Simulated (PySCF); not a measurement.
C2H9ClOSi3 (SMILES CC(=O)[Si]([SiH3])([SiH3])Cl)

```tsv
atom	x (Å)	y (Å)	z (Å)
C	2.4747	-0.3695	0.4454
C	1.2824	-0.1737	-0.4462
O	1.3698	-0.1537	-1.6565
Si	-0.4738	0.0604	0.3244
Si	-1.7110	-1.8125	-0.3340
Si	-1.1240	2.2388	-0.2288
Cl	-0.1912	-0.0341	2.3835
H	2.3130	-1.2491	1.0656
H	3.3862	-0.4867	-0.1364
H	2.5647	0.4867	1.1113
H	-1.8862	-1.8089	-1.7851
H	-3.0432	-1.7826	0.2782
H	-1.0968	-3.0904	0.0437
H	-2.4139	2.5569	0.3921
H	-0.1747	3.2688	0.2079
H	-1.2836	2.3585	-1.6767
```

Geometry: GFN2-xTB.

The calculation used PBE0/pcSseg-1, SCF density, gas phase, non-relativistic (PySCF 2.14.0).

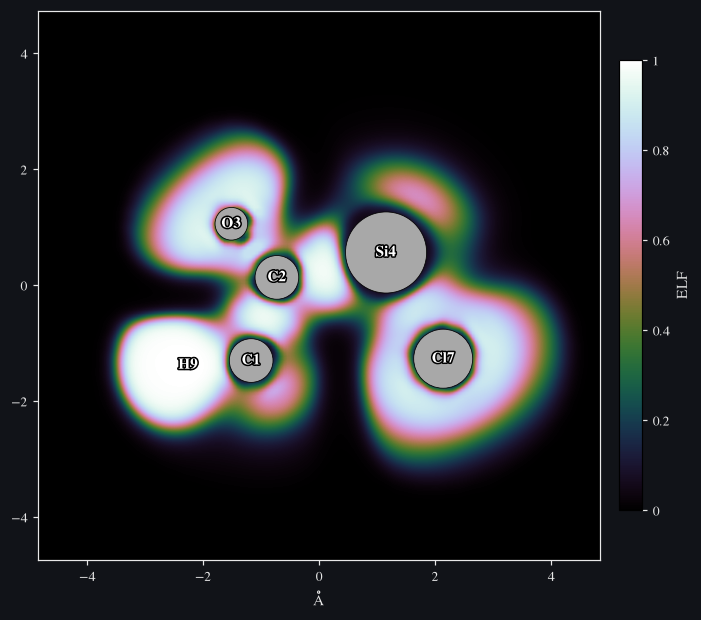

Figure 1. ELF on the plane of atoms C1, C2 and Si4. Grey discs cover the atomic cores.

Interpret the plot.

Answer. Atoms in the plane: C, O, Si, Cl and H.
C–O (1.21 Å): the ELF peaks at about 0.85 between the atoms: a short, multiple covalent bond.
C–C (1.50 Å): the ELF peaks at about 0.95 between the atoms (a shared electron pair).
C–Si (1.93 Å): the ELF peaks at about 1 between the atoms, as expected for a shared electron pair.
Si–Cl (2.08 Å): the ELF peaks at about 0.90 between the atoms (a shared but strongly polarised pair).
C–H (1.09 Å): the ELF climbs to about 1 towards the hydrogen, as it does in any bond to H (a covalent bond by its length).
The ELF also peaks beside Cl7 and O3, away from the bonds: lone-pair regions.

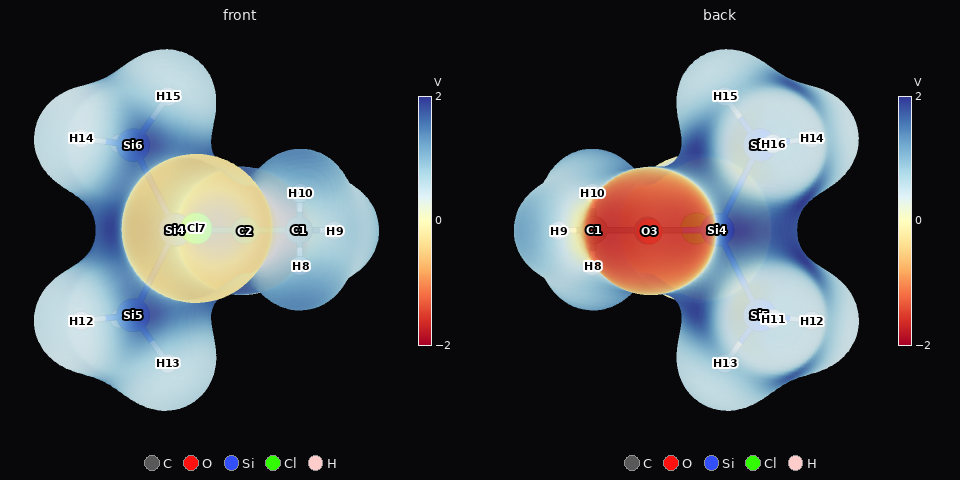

Figure 2. The molecular electrostatic potential painted on the density surface at 0.004 e/bohr³, seen from the front and from behind; the colour scale runs from red (negative) to blue (positive).

Where is the surface potential most negative and most positive?

Answer. The most negative region (about −1.6 V) lies over O3, the most positive (about +1.9 V) over Si4, Si5 and Si6. O3 is a likely acceptor of a hydrogen bond.

What dipole moment does the calculation give?

Answer. Its dipole moment is 0.76 D.

Run time: the PBE0/pcSseg-1 NMR shielding run behind this (16 atoms in its input) took 38 s (wall time) on one thread of Arm Neoverse V2, with a peak memory of 0.86 GiB. The host was shared, so the time is rough.
